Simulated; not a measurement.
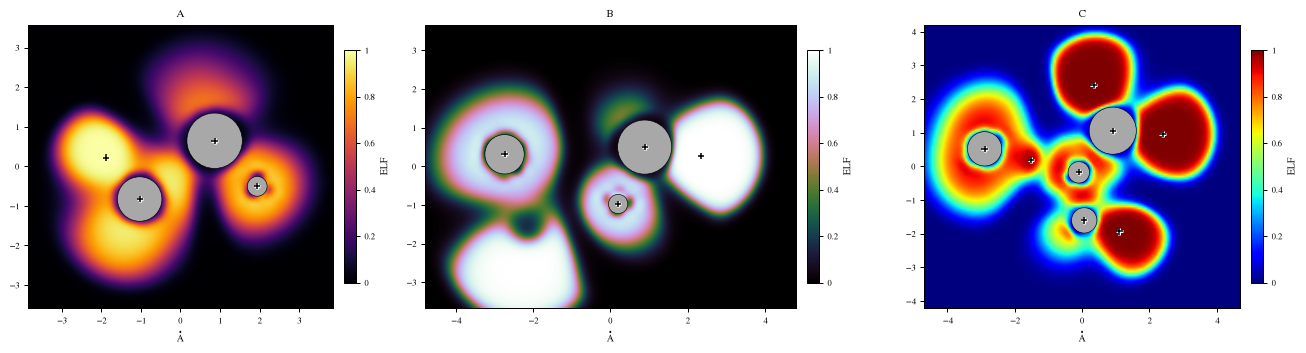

The electron localisation function of 3 systems, each on a plane through atoms (crosses mark nuclei in the plane; grey discs cover the cores).

These are results of RKS PBE0-D4/def2-TZVPP, not measurements.

System 1: F2H2OSSi, the plane of atoms Si1, S2 and H7. The product side of a reaction path; geometry: PBE0-D4/def2-TZVP.

| atom | x (Å) | y (Å) | z (Å) |
| --- | --- | --- | --- |
| Si | -0.6116 | 0.4117 | 0.6204 |
| S | 1.1811 | -0.7081 | -0.5130 |
| O | -1.5655 | 0.7886 | -0.4906 |
| H | 0.3061 | -1.4353 | -1.2325 |
| F | 0.3236 | 1.4318 | 1.3926 |
| F | -0.8619 | -0.7478 | 1.6713 |
| H | 1.2282 | 0.2590 | -1.4483 |

System 2: CH5NSi···HCl, the plane of atoms H6, Si1 and H7. The product side of a reaction path; geometry: PBE0-D4/def2-TZVP.

```xyz
10

Si   -1.5507   -0.0498   -0.5249
Cl    1.7496   -1.5767   -1.7645
N    -0.0185   -0.0487   -0.0790
C     0.7118    0.5496    1.0017
H     0.8685   -0.8271   -0.9435
H    -2.6469    0.6562    0.1825
H    -1.9181   -0.8069   -1.7310
H     0.0918    1.1392    1.6844
H     1.2165   -0.2325    1.5771
H     1.4960    1.1967    0.5970
```

System 3: FH3Si···Cl2Si, the plane of atoms F3, Si1 and H7. The product side of a reaction path; geometry: PBE0-D4/def2-TZVP.

```csv
atom,x (Å),y (Å),z (Å)
Si,-0.9896,-0.4761,0.7818
Si,1.5525,1.5733,-1.1175
F,-0.5666,0.9738,0.1838
Cl,2.5153,0.0921,0.0202
Cl,0.8340,0.4196,-2.7056
H,-0.3134,-0.6340,2.0866
H,-2.4607,-0.4400,0.9386
H,-0.5716,-1.5085,-0.1879
```

**Which map belongs to which system?**

Panel A is system 1, F2H2OSSi: the plane holds Si, S, F and H. Si–F (1.58 Å): the ELF peaks at about 0.85 in the valence shell of F, 0.5 Å from its nucleus, and is about 0.50 at the midpoint. Panel B is system 3, FH3Si···Cl2Si: the plane holds Si, F, Cl and H. Si–F (1.62 Å): the ELF peaks at about 0.85 in the valence shell of F, 0.6 Å from its nucleus, and is about 0.45 at the midpoint. Panel C is system 2, CH5NSi···HCl: the plane holds Si, Cl, N, C and H. N3···H5 (1.46 Å): the ELF peaks at about 0.90 between the atoms.

Run times: 3 timed runs behind this (PBE0-D4/def2-TZVPP; inputs of 7 to 10 atoms) took 5.5 to 7 s of wall time each, on 4 threads of AMD EPYC or Intel Xeon at 2.5 GHz. Launch command: `dft run in.yaml --threads 4 --pin off --events-out ev --progress --plain --max-ram 9574MiB`. The hosts were shared, so the times are rough. The program was a development build.
